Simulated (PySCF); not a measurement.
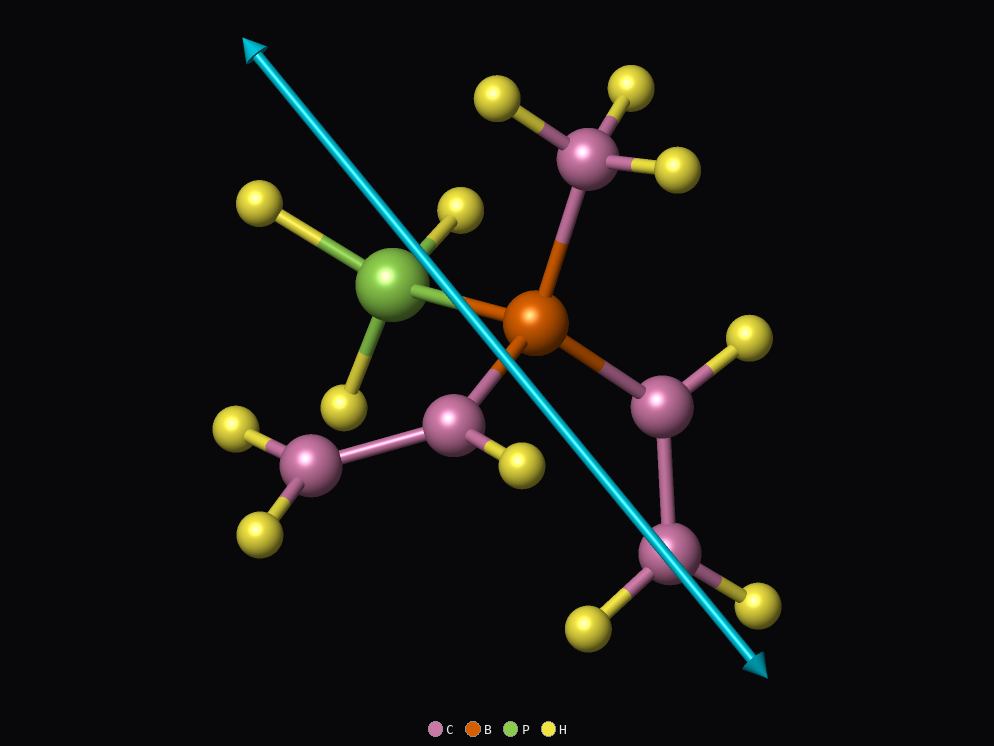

The double arrow shows the direction of the transition dipole to excited singlet state 4 (its length means nothing). Computed geometry: GFN2-xTB optimisation. No frequency run is at hand to confirm it as a minimum. Properties computed with TDDFT B3LYP/def2-SVPD, vertical, gas phase, core orbitals frozen in the response (PySCF 2.14.0).

**Give its energy, strength and character.**

6.09 eV (204 nm), oscillator strength 0.12, of mixed character, with the largest part HOMO−2 → LUMO (weight 0.39); transition dipole 2.26 D.

The geometry is semi-empirical. Around B, P such bond lengths and angles can be off by a tenth of an ångström or more and by several degrees, and values that hang on the shape move with them.

Time and hardware: the TDDFT B3LYP/def2-SVPD run behind this (19 atoms in its input) took 98 s of wall time on one thread of Arm Neoverse N1, with a peak memory of 1 GiB. The host was shared with other jobs.
